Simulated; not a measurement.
# BClFH2O2 with multiplicity 2: two geometries relaxed

Are the two ends of the reaction (atom abstraction by a radical) separate minima, and which lies lower? Each is relaxed from a guess. Meant to form: F2–Cl7; to break: B1–F2. The start is a guess near the saddle point, from which both ends are pulled out.

Program: an electronic-structure code. Level of theory: UKS r2SCAN-D4/def2-SVP. These are calculated values, not measurements.

## 1. Starting point

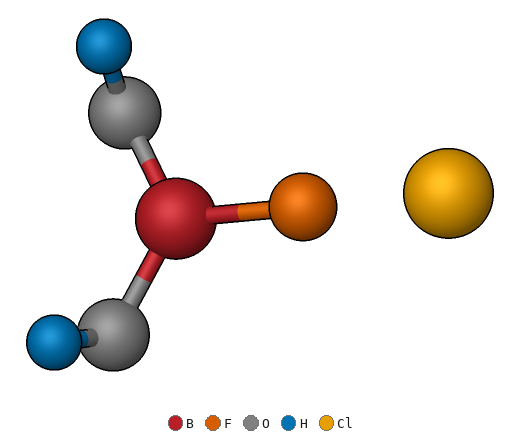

The starting structure, seen from a chosen angle (boron red, fluorine orange, oxygen grey, hydrogen blue, chlorine amber).

Structure file:

```xyz
7

B     0.0000    0.0000    0.0000
F     0.0000    0.0000    1.5700
O     1.2211    0.0000   -0.7050
H     1.5209   -0.9519   -0.8599
O    -1.2211    0.0000   -0.7050
H    -1.7308   -0.8467   -0.4965
Cl    0.0000    0.0000    3.3700
```

## 2. Pulling towards end A

Springs on the bonds that form and break draw the guess towards this end; the thresholds are loose.

The input, input.yaml:

```yaml
crystal:
  periodic: [false, false, false]
  atoms:
    - { symbol: B, position_ang: [0.0, 0.0, 0.0] }
    - { symbol: F, position_ang: [0.0, 0.0, 1.57] }
    - { symbol: O, position_ang: [1.2211, 0.0, -0.705] }
    - { symbol: H, position_ang: [1.5209, -0.9519, -0.8599] }
    - { symbol: O, position_ang: [-1.2211, 0.0, -0.705] }
    - { symbol: H, position_ang: [-1.7308, -0.8467, -0.4965] }
    - { symbol: Cl, position_ang: [0.0, 0.0, 3.37] }
magnetization:
  spin_polarized: true
  initial_magnetization: 1
basis:
  gaussian: { orbitals: def2-SVP }
hamiltonian:
  xc: r2scan
  dispersion: d4
relax:
  f_tol: 0.15
  max_steps: 25
  restrain:
    - { distance: [1, 6], at: 2.7, k: 30.0 }
    - { distance: [0, 1], at: 1.32, k: 30.0 }
```

Command:

```
$ dft run input.yaml --threads 4 --pin off --max-ram 5120MiB --backend cpu --events-out ev --progress --plain --runs-dir out
```

Standard output, shortened:

```text
Warning: RAYON_NUM_THREADS=4 ignored (pool sized by the plan → 4); use --threads N
[...]
Functional definition: r2SCAN
[...]
899 factors; their error is unknown
[...]
mean field -20027.92852511 eV, -736.0127978803 hartree, gradient 2.0e-5 eV, S^2 0.752867; 0 other end points of the search recorded, 0 dependent functions left out
[...]
reference -20027.92853386 eV, -736.0127982018 hartree; 25, 24 occupied and 59, 60 virtual orbitals, 899 factors
relax step   1: F+E_penalty+E_count = -20027.95634765 eV  Δ(F+E_penalty+E_count) = +0.000e0 eV  max|allowed force component| = 1.040e1 eV/Å  E_restraint = 13.08750000 eV  max|allowed force component, restraints' pulls added| = 4.490e1 eV/Å  Δτ_max = 0.0000 Å  (32 SCF iters, accepted)
[...]
relax step   4: F+E_penalty+E_count = -20030.65153614 eV  Δ(F+E_penalty+E_count) = -2.224e-1 eV  max|allowed force component| = 1.807e0 eV/Å  E_restraint = 0.00691019 eV  max|allowed force component, restraints' pulls added| = 1.807e0 eV/Å  Δτ_max = 0.1780 Å  (77 SCF iters, accepted)
[...]
relax step   7: F+E_penalty+E_count = -20031.30677614 eV  Δ(F+E_penalty+E_count) = -1.479e-1 eV  max|allowed force component| = 3.834e-1 eV/Å  E_restraint = 0.00679004 eV  max|allowed force component, restraints' pulls added| = 3.834e-1 eV/Å  Δτ_max = 0.1999 Å  (113 SCF iters, accepted)
[...]
relax step  10: F+E_penalty+E_count = -20031.26890403 eV  Δ(F+E_penalty+E_count) = +6.172e-2 eV  max|allowed force component| = 1.068e0 eV/Å  E_restraint = 0.00105074 eV  max|allowed force component, restraints' pulls added| = 9.835e-1 eV/Å  Δτ_max = 0.1638 Å  (78 SCF iters, rejected (line search))
[...]
relax step  12: F+E_penalty+E_count = -20031.34031115 eV  Δ(F+E_penalty+E_count) = -8.686e-3 eV  max|allowed force component| = 4.264e-1 eV/Å  E_restraint = 0.00405012 eV  max|allowed force component, restraints' pulls added| = 2.406e-1 eV/Å  Δτ_max = 0.0794 Å  (68 SCF iters, accepted)
[...]
relax step  13: F+E_penalty+E_count = -20031.34457528 eV  Δ(F+E_penalty+E_count) = -4.264e-3 eV  max|allowed force component| = 3.955e-1 eV/Å  E_restraint = 0.00374836 eV  max|allowed force component, restraints' pulls added| = 2.408e-1 eV/Å  Δτ_max = 0.0501 Å  (69 SCF iters, accepted)
  distance F 1 - Cl 6 = 2.6982 Å
```

## 3. The output, continued: pulled along the bonds that form and break, towards end A

The log, continued:

```text
  distance B 0 - F 1 = 1.3357 Å
these checks for a lower state are left out or cut short: starts, cluster_reference, orbital_swaps, neighbouring_geometries, increment
899 factors; their error is unknown
mean field evaluation 224: about -20031.3193 eV, gradient 6.0e-5 eV
mean field -20031.31927418 eV, -736.1374056102 hartree, gradient 7.9e-6 eV, S^2 0.752989; 0 other end points of the search recorded, 0 dependent functions left out
the calculation of the forces begins
reference -20031.31928287 eV, -736.1374059297 hartree; 25, 24 occupied and 59, 60 virtual orbitals, 899 factors
relax step  14: F+E_penalty+E_count = -20031.34556694 eV  Δ(F+E_penalty+E_count) = -9.917e-4 eV  max|allowed force component| = 3.760e-1 eV/Å  E_restraint = 0.00356423 eV  max|allowed force component, restraints' pulls added| = 1.480e-1 eV/Å  Δτ_max = 0.0441 Å  (61 SCF iters, accepted)
  distance F 1 - Cl 6 = 2.6999 Å
  distance B 0 - F 1 = 1.3354 Å
these checks for a lower state are left out or cut short: starts, cluster_reference, orbital_swaps, neighbouring_geometries, increment
899 factors; their error is unknown
mean field -20031.32513211 eV, -736.1376208854 hartree, gradient 5.1e-6 eV, S^2 0.752988; 0 other end points of the search recorded, 0 dependent functions left out
the calculation of the forces begins
reference -20031.32514077 eV, -736.1376212033 hartree; 25, 24 occupied and 59, 60 virtual orbitals, 899 factors
relax step  15: F+E_penalty+E_count = -20031.35166527 eV  Δ(F+E_penalty+E_count) = -6.098e-3 eV  max|allowed force component| = 3.263e-1 eV/Å  E_restraint = 0.00471561 eV  max|allowed force component, restraints' pulls added| = 2.331e-1 eV/Å  Δτ_max = 0.0717 Å  (67 SCF iters, accepted)
  distance F 1 - Cl 6 = 2.7073 Å
  distance B 0 - F 1 = 1.3362 Å
these checks for a lower state are left out or cut short: starts, cluster_reference, orbital_swaps, neighbouring_geometries, increment
899 factors; their error is unknown
mean field evaluation 256: about -20031.3300 eV, gradient 1.0e-3 eV
mean field -20031.33001782 eV, -736.1378004317 hartree, gradient 1.1e-6 eV, S^2 0.752987; 0 other end points of the search recorded, 0 dependent functions left out
the calculation of the forces begins
reference -20031.33002642 eV, -736.1378007479 hartree; 25, 24 occupied and 59, 60 virtual orbitals, 899 factors
relax step  16: F+E_penalty+E_count = -20031.35692140 eV  Δ(F+E_penalty+E_count) = -5.256e-3 eV  max|allowed force component| = 2.684e-1 eV/Å  E_restraint = 0.00549563 eV  max|allowed force component, restraints' pulls added| = 2.392e-1 eV/Å  Δτ_max = 0.0996 Å  (111 SCF iters, accepted)
  distance F 1 - Cl 6 = 2.7076 Å
  distance B 0 - F 1 = 1.3376 Å
these checks for a lower state are left out or cut short: starts, cluster_reference, orbital_swaps, neighbouring_geometries, increment
899 factors; their error is unknown
mean field -20031.33493836 eV, -736.1379812584 hartree, gradient 5.2e-6 eV, S^2 0.752988; 0 other end points of the search recorded, 0 dependent functions left out
the calculation of the forces begins
reference -20031.33494693 eV, -736.1379815730 hartree; 25, 24 occupied and 59, 60 virtual orbitals, 899 factors
relax step  17: F+E_penalty+E_count = -20031.36217496 eV  Δ(F+E_penalty+E_count) = -5.254e-3 eV  max|allowed force component| = 2.759e-1 eV/Å  E_restraint = 0.00611475 eV  max|allowed force component, restraints' pulls added| = 2.180e-1 eV/Å  Δτ_max = 0.0907 Å  (62 SCF iters, accepted)
  distance F 1 - Cl 6 = 2.7060 Å
  distance B 0 - F 1 = 1.3393 Å
these checks for a lower state are left out or cut short: starts, cluster_reference, orbital_swaps, neighbouring_geometries, increment
899 factors; their error is unknown
mean field evaluation 288: about -20031.3387 eV, gradient 9.5e-6 eV
mean field -20031.33872792 eV, -736.1381205219 hartree, gradient 6.8e-6 eV, S^2 0.752990; 0 other end points of the search recorded, 0 dependent functions left out
the calculation of the forces begins
reference -20031.33873642 eV, -736.1381208344 hartree; 25, 24 occupied and 59, 60 virtual orbitals, 899 factors
relax step  18: F+E_penalty+E_count = -20031.36626150 eV  Δ(F+E_penalty+E_count) = -4.087e-3 eV  max|allowed force component| = 2.830e-1 eV/Å  E_restraint = 0.00531814 eV  max|allowed force component, restraints' pulls added| = 1.920e-1 eV/Å  Δτ_max = 0.0873 Å  (61 SCF iters, accepted)
  distance F 1 - Cl 6 = 2.7009 Å
  distance B 0 - F 1 = 1.3388 Å
these checks for a lower state are left out or cut short: starts, cluster_reference, orbital_swaps, neighbouring_geometries, increment
899 factors; their error is unknown
mean field -20031.34304713 eV, -736.1382792499 hartree, gradient 5.8e-6 eV, S^2 0.753002; 0 other end points of the search recorded, 0 dependent functions left out
the calculation of the forces begins
reference -20031.34305552 eV, -736.1382795583 hartree; 25, 24 occupied and 59, 60 virtual orbitals, 899 factors
relax step  19: F+E_penalty+E_count = -20031.37108653 eV  Δ(F+E_penalty+E_count) = -4.825e-3 eV  max|allowed force component| = 3.734e-1 eV/Å  E_restraint = 0.01204218 eV  max|allowed force component, restraints' pulls added| = 6.667e-1 eV/Å  Δτ_max = 0.1658 Å  (68 SCF iters, rejected (line search))
  distance F 1 - Cl 6 = 2.7157 Å
  distance B 0 - F 1 = 1.3436 Å
these checks for a lower state are left out or cut short: starts, cluster_reference, orbital_swaps, neighbouring_geometries, increment
899 factors; their error is unknown
mean field evaluation 320: about -20031.3418 eV, gradient 1.3e-5 eV
mean field -20031.34176926 eV, -736.1382322891 hartree, gradient 7.9e-6 eV, S^2 0.752994; 0 other end points of the search recorded, 0 dependent functions left out
the calculation of the forces begins
reference -20031.34177771 eV, -736.1382325998 hartree; 25, 24 occupied and 59, 60 virtual orbitals, 899 factors
relax step  20: F+E_penalty+E_count = -20031.36955437 eV  Δ(F+E_penalty+E_count) = -3.293e-3 eV  max|allowed force component| = 3.388e-1 eV/Å  E_restraint = 0.00435792 eV  max|allowed force component, restraints' pulls added| = 1.762e-1 eV/Å  Δτ_max = 0.0812 Å  (71 SCF iters, accepted)
  distance F 1 - Cl 6 = 2.6939 Å
  distance B 0 - F 1 = 1.3359 Å
these checks for a lower state are left out or cut short: starts, cluster_reference, orbital_swaps, neighbouring_geometries, increment
899 factors; their error is unknown
mean field -20031.34538424 eV, -736.1383651371 hartree, gradient 2.6e-6 eV, S^2 0.753001; 0 other end points of the search recorded, 0 dependent functions left out
the calculation of the forces begins
reference -20031.34539265 eV, -736.1383654464 hartree; 25, 24 occupied and 59, 60 virtual orbitals, 899 factors
relax step  21: F+E_penalty+E_count = -20031.37345353 eV  Δ(F+E_penalty+E_count) = -3.899e-3 eV  max|allowed force component| = 3.847e-1 eV/Å  E_restraint = 0.00503522 eV  max|allowed force component, restraints' pulls added| = 1.873e-1 eV/Å  Δτ_max = 0.0981 Å  (64 SCF iters, accepted)
  distance F 1 - Cl 6 = 2.7063 Å
  distance B 0 - F 1 = 1.3372 Å
these checks for a lower state are left out or cut short: starts, cluster_reference, orbital_swaps, neighbouring_geometries, increment
899 factors; their error is unknown
mean field evaluation 352: about -20031.3512 eV, gradient 1.0e-5 eV
mean field -20031.35115757 eV, -736.1385773033 hartree, gradient 9.0e-6 eV, S^2 0.753013; 0 other end points of the search recorded, 0 dependent functions left out
the calculation of the forces begins
reference -20031.35116595 eV, -736.1385776114 hartree; 25, 24 occupied and 59, 60 virtual orbitals, 899 factors
relax step  22: F+E_penalty+E_count = -20031.37950549 eV  Δ(F+E_penalty+E_count) = -6.052e-3 eV  max|allowed force component| = 2.759e-1 eV/Å  E_restraint = 0.00897124 eV  max|allowed force component, restraints' pulls added| = 4.148e-1 eV/Å  Δτ_max = 0.1255 Å  (69 SCF iters, accepted)
  distance F 1 - Cl 6 = 2.7152 Å
  distance B 0 - F 1 = 1.3391 Å
these checks for a lower state are left out or cut short: starts, cluster_reference, orbital_swaps, neighbouring_geometries, increment
899 factors; their error is unknown
mean field -20031.35160284 eV, -736.1385936665 hartree, gradient 7.8e-6 eV, S^2 0.753012; 0 other end points of the search recorded, 0 dependent functions left out
the calculation of the forces begins
reference -20031.35161122 eV, -736.1385939745 hartree; 25, 24 occupied and 59, 60 virtual orbitals, 899 factors
relax step  23: F+E_penalty+E_count = -20031.37994517 eV  Δ(F+E_penalty+E_count) = -4.397e-4 eV  max|allowed force component| = 2.963e-1 eV/Å  E_restraint = 0.00470048 eV  max|allowed force component, restraints' pulls added| = 1.318e-1 eV/Å  Δτ_max = 0.0123 Å  (66 SCF iters, accepted)
  distance F 1 - Cl 6 = 2.7030 Å
  distance B 0 - F 1 = 1.3374 Å
899 factors; their error is unknown
mean field evaluation 384: about -20031.2036 eV, gradient 6.4e0 eV
mean field evaluation 416: about -20023.0313 eV, gradient 2.5e1 eV
mean field -20031.35160284 eV, -736.1385936665 hartree, gradient 7.8e-6 eV, S^2 0.753012; 8 other end points of the search recorded, 0 dependent functions left out
the calculation of the forces begins
reference -20031.35161122 eV, -736.1385939745 hartree; 25, 24 occupied and 59, 60 virtual orbitals, 899 factors
Total energy: -20031.37995355 eV, -736.1396355360 hartree
Atom 0 at    -0.034823    -0.003355     0.047557 Å, force     0.145545    -0.260448    -0.294141 eV/Å
Atom 1 at    -0.468215     0.869767     0.963305 Å, force    -0.126888     0.254883     0.296294 eV/Å
Atom 2 at     1.294438    -0.060139    -0.184248 Å, force    -0.051672    -0.061258    -0.050522 eV/Å
Atom 3 at     1.506904    -0.723554    -0.853390 Å, force     0.008908     0.039676     0.031192 eV/Å
Atom 4 at    -0.923341    -0.775627    -0.633971 Å, force     0.033298     0.031144     0.049723 eV/Å
Atom 5 at    -1.835348    -0.623327    -0.356381 Å, force     0.010126    -0.010799    -0.000575 eV/Å
Atom 6 at     0.250485    -0.482363     3.190728 Å, force    -0.019316     0.006801    -0.031971 eV/Å
Dipole moment:    -0.223518    -0.245009    -0.296600 e Å
```

Run time: 90 s. Hardware: 4 threads of Intel Xeon at 2.60GHz (Ice Lake), shared host; peak memory 0.26 GiB.

Relaxation path:

```csv
step,energy from step 1 (eV),largest force component (eV/Å)
1,0.0000,10.3976
2,-2.1591,3.3890
3,-2.4728,2.7240
4,-2.6952,1.8068
5,-3.0001,1.0972
6,-3.2026,0.7961
7,-3.3504,0.3834
8,-3.3582,0.3005
9,-3.3743,0.4120
10x,-3.3126,1.0684
11,-3.3753,0.5259
12,-3.3840,0.4264
13,-3.3882,0.3955
14,-3.3892,0.3760
15,-3.3953,0.3263
16,-3.4006,0.2684
17,-3.4058,0.2759
18,-3.4099,0.2830
19x,-3.4147,0.3734
20,-3.4132,0.3388
21,-3.4171,0.3847
22,-3.4232,0.2759
23,-3.4236,0.2963
```

Step 1 is the start. 2 steps were tried and not accepted (10, 19; marked x where the table lists them). Energies and forces in the table leave out the springs, which the log lists apart; the run stops on the force with the springs' pull added.

After: Bond lengths: B1–F2 1.337 Å, B1–O3 1.351 Å, O3–H4 0.966 Å, B1–O5 1.360 Å, O5–H6 0.965 Å. Angles: F2–B1–O3 117.6°, F2–B1–O5 120.1°, O3–B1–O5 122.2°, B1–O3–H4 111.4°, B1–O5–H6 112.5°.

Pairs that crossed the distance rule for bonds on the way: moved apart F2–Cl7.

## 4. Pulling towards end B

Springs on the bonds that form and break draw the guess towards this end; the thresholds are loose.

Edit input.yaml of step 2 so:

```diff
@@ -22,3 +22,3 @@
   restrain:
-    - { distance: [1, 6], at: 2.7, k: 30.0 }
-    - { distance: [0, 1], at: 1.32, k: 30.0 }
+    - { distance: [1, 6], at: 1.5, k: 30.0 }
+    - { distance: [0, 1], at: 2.52, k: 30.0 }
```

Command:

```
$ dft run input.yaml --threads 4 --pin off --max-ram 5120MiB --backend cpu --events-out ev --progress --plain --runs-dir out
```

Standard output, shortened:

```text
Warning: RAYON_NUM_THREADS=4 ignored (pool sized by the plan → 4); use --threads N
[...]
Functional definition: r2SCAN
[...]
899 factors; their error is unknown
[...]
mean field -20027.92852511 eV, -736.0127978803 hartree, gradient 2.0e-5 eV, S^2 0.752867; 0 other end points of the search recorded, 0 dependent functions left out
[...]
reference -20027.92853386 eV, -736.0127982018 hartree; 25, 24 occupied and 59, 60 virtual orbitals, 899 factors
relax step   1: F+E_penalty+E_count = -20027.95634765 eV  Δ(F+E_penalty+E_count) = +0.000e0 eV  max|allowed force component| = 1.040e1 eV/Å  E_restraint = 14.88750000 eV  max|allowed force component, restraints' pulls added| = 2.908e1 eV/Å  Δτ_max = 0.0000 Å  (32 SCF iters, accepted)
[...]
relax step   9: F+E_penalty+E_count = -20026.54945514 eV  Δ(F+E_penalty+E_count) = -4.139e-3 eV  max|allowed force component| = 3.771e0 eV/Å  E_restraint = 0.25930473 eV  max|allowed force component, restraints' pulls added| = 1.321e0 eV/Å  Δτ_max = 0.1453 Å  (42 SCF iters, rejected (line search))
[...]
relax step  10: F+E_penalty+E_count = -20026.56636472 eV  Δ(F+E_penalty+E_count) = -2.105e-2 eV  max|allowed force component| = 3.752e0 eV/Å  E_restraint = 0.23797768 eV  max|allowed force component, restraints' pulls added| = 7.495e-1 eV/Å  Δτ_max = 0.0708 Å  (35 SCF iters, accepted)
  distance F 1 - Cl 6 = 1.6256 Å
  distance B 0 - F 1 = 2.5103 Å
[...]
899 factors; their error is unknown
mean field -20026.55520838 eV, -735.9623294214 hartree, gradient 1.5e-5 eV, S^2 0.756012; 0 other end points of the search recorded, 0 dependent functions left out
[...]
reference -20026.55521762 eV, -735.9623297608 hartree; 25, 24 occupied and 59, 60 virtual orbitals, 899 factors
```

(Part 1 of 2 ends here.)
